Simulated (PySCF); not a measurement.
Run report: C4H6O4Ra, single-point calculation

C4H6O4Ra (Ra(MeCOO)2), computed with RKS TPSS, Ra CRENBL with ECP78, O def2-SVP, C def2-SVP, H def2-SVP; non-relativistic Hamiltonian with a scalar-relativistic core potential; density fitting (PySCF 2.14.0).

Some settings of this run were made unusual or wrong on purpose.

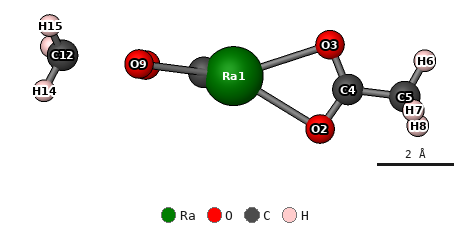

**Figure 1.** The structure as given in the input (ball-and-stick view, seen at a tilt; atoms are numbered from 1 in the order of the input). Sticks mark near contacts.

## What the run reported

```json
{"quantity": "outcome", "value": "converged"}
{"quantity": "total energy", "value": "−473.374829 hartree"}
{"quantity": "HOMO", "value": "−5.37 eV"}
{"quantity": "LUMO", "value": "−5.06 eV"}
{"quantity": "largest force (length of the vector)", "value": "667.343 eV/Å"}
{"quantity": "dipole moment", "value": "3.56 D"}
{"quantity": "hardware", "value": "4 threads of Intel Xeon (Sapphire Rapids), 32 GiB of memory available, shared host"}
{"quantity": "wall time", "value": "18 s (CPU time 71 s)"}
{"quantity": "peak memory", "value": "4.5 GiB"}
```

## What went wrong

Some settings of this run were drawn to be unusual or wrong (changed: overlap = [10, 0.8]). It converged; results that depend on the unusual settings are not reference values.

## Input
```python
mol = gto.M(atom='''
Ra     0.00828     0.00000    -0.00000
O      0.78541     0.79560     2.45161
O     -0.80271    -0.79833     2.43976
C     -0.01264    -0.00259     3.05664
C      0.00145    -0.01395     4.58010
H     -0.84935    -0.58622     4.97933
H      0.94355    -0.47707     4.92518
H     -0.01145     1.01973     4.96415
O      0.78541    -0.79560    -2.45161
O     -0.80271     0.79833    -2.43976
C      0.00281     0.00068    -0.79998
C      0.00145     0.01395    -4.58010
H     -0.84935     0.58622    -4.97933
H      0.94355     0.47707    -4.92518
H     -0.01145    -1.01973    -4.96415''',
    basis={'Ra': 'CRENBL', 'O': 'def2-SVP', 'C': 'def2-SVP', 'H': 'def2-SVP'},
    ecp={'Ra': 'CRENBL'},
    charge=0, spin=0)
mf = dft.RKS(mol, xc='TPSS')
mf.grids.atom_grid = (50, 194)  # f atoms: at least (60, 302), unpruned
mf = mf.density_fit()  # Ra AutoAux, O def2-universal-JKFIT, C def2-universal-JKFIT, H def2-universal-JKFIT
mf.conv_tol = 1e-08; mf.max_cycle = 97
mf.kernel(dm0)
```

The script is an equivalent of the set-up of the self-consistent field. The run itself was carried out by a driver, which started from the orbitals of the step before it where there was one and computed the further properties.

Launched with:
```bash
OMP_NUM_THREADS=4 python <driver script>
```

## Output
```
init E= -479.436574573012
  HOMO = -0.230705679604203  LUMO = -0.196177045490804  gap/eV = 0.93957
cycle= 1 E= -470.452255110638  delta_E= 8.98  |g|= 2.97  |ddm|= 17.1
  HOMO = -0.0884899799898982  LUMO = -0.021272592798656  gap/eV = 1.82908
cycle= 2 E= -405.846864319222  delta_E= 64.6  |g|= 10.1  |ddm|= 30.7
  HOMO = -0.166480606866572  LUMO = -0.0811816877480354  gap/eV = 2.32110
cycle= 3 E= -465.398170881043  delta_E= -59.6  |g|= 4.39  |ddm|= 29.8
  HOMO = -0.0724239492683717  LUMO = -0.0542790938587617  gap/eV = 0.49375
cycle= 4 E= -458.590831796771  delta_E= 6.81  |g|= 5.36  |ddm|= 20.9
  HOMO = -0.21425045792602  LUMO = -0.193285743270881  gap/eV = 0.57048
cycle= 5 E= -471.810989009011  delta_E= -13.2  |g|= 1.98  |ddm|= 23.8
  HOMO = -0.153023687609253  LUMO = -0.142599844888392  gap/eV = 0.28365
cycle= 6 E= -472.143521591483  delta_E= -0.333  |g|= 1.91  |ddm|= 6.73
  HOMO = -0.174732478393466  LUMO = -0.143340876293376  gap/eV = 0.85421
cycle= 7 E= -473.1853727386  delta_E= -1.04  |g|= 0.69  |ddm|= 5.03
  HOMO = -0.146017434559903  LUMO = -0.142557154335279  gap/eV = 0.09416
cycle= 8 E= -472.914887032833  delta_E= 0.27  |g|= 1.29  |ddm|= 3.16
  HOMO = -0.13636984252063  LUMO = -0.129896462964621  gap/eV = 0.17615
cycle= 9 E= -471.257099966992  delta_E= 1.66  |g|= 2.45  |ddm|= 3.43
  HOMO = -0.175513758396906  LUMO = -0.148390145912416  gap/eV = 0.73807
cycle= 10 E= -473.356536455883  delta_E= -2.1  |g|= 0.229  |ddm|= 2.97
  HOMO = -0.195455049090183  LUMO = -0.171010271698249  gap/eV = 0.66518
cycle= 11 E= -473.352451837351  delta_E= 0.00408  |g|= 0.276  |ddm|=  1.2
  HOMO = -0.192586384313129  LUMO = -0.168473811508543  gap/eV = 0.65614
cycle= 12 E= -473.365495176588  delta_E= -0.013  |g|= 0.18  |ddm|= 0.441
  HOMO = -0.196303988589692  LUMO = -0.172268300826094  gap/eV = 0.65404
cycle= 13 E= -473.369770346457  delta_E= -0.00428  |g|= 0.133  |ddm|= 0.193
  HOMO = -0.199160185994944  LUMO = -0.176176197876845  gap/eV = 0.62543
cycle= 14 E= -473.372554188881  delta_E= -0.00278  |g|= 0.0829  |ddm|= 0.212
  HOMO = -0.198481771588974  LUMO = -0.18500762586034  gap/eV = 0.36665
cycle= 15 E= -473.37465259293  delta_E= -0.0021  |g|= 0.0226  |ddm|= 0.35
  HOMO = -0.196021846496444  LUMO = -0.186563286259611  gap/eV = 0.25738
cycle= 16 E= -473.374680874097  delta_E= -2.83e-05  |g|= 0.019  |ddm|= 0.164
  HOMO = -0.197423028032402  LUMO = -0.186068257260606  gap/eV = 0.30898
cycle= 17 E= -473.374825965475  delta_E= -0.000145  |g|= 0.0028  |ddm|= 0.0752
  HOMO = -0.19752084467197  LUMO = -0.186069412043836  gap/eV = 0.31161
cycle= 18 E= -473.374827732817  delta_E= -1.77e-06  |g|= 0.00168  |ddm|= 0.00673
  HOMO = -0.197513171092325  LUMO = -0.185985607070311  gap/eV = 0.31368
cycle= 19 E= -473.374828504729  delta_E= -7.72e-07  |g|= 0.000266  |ddm|= 0.00365
  HOMO = -0.197520275946395  LUMO = -0.185980321587711  gap/eV = 0.31402
cycle= 20 E= -473.374828523616  delta_E= -1.89e-08  |g|= 0.000116  |ddm|= 0.000594
  HOMO = -0.197523586396149  LUMO = -0.185975961225322  gap/eV = 0.31423
cycle= 21 E= -473.37482852689  delta_E= -3.27e-09  |g|= 1.75e-05  |ddm|= 0.000202
  HOMO = -0.197523318527671  LUMO = -0.185980140090999  gap/eV = 0.31411
```

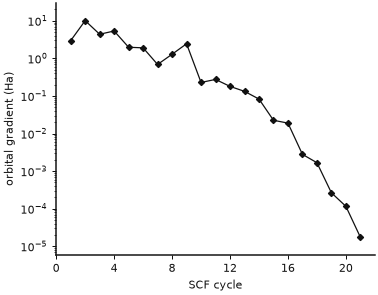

**Figure 2.** Convergence of the self-consistent field: orbital gradient against the SCF cycle. The residual comes down, with one marked jump up, by a factor of about 3, at step 2.

```
Extra cycle  E= -473.374828522229  delta_E= 4.66e-09  |g|= 0.000141  |ddm|= 0.000199
converged SCF energy = -473.374828522229
```
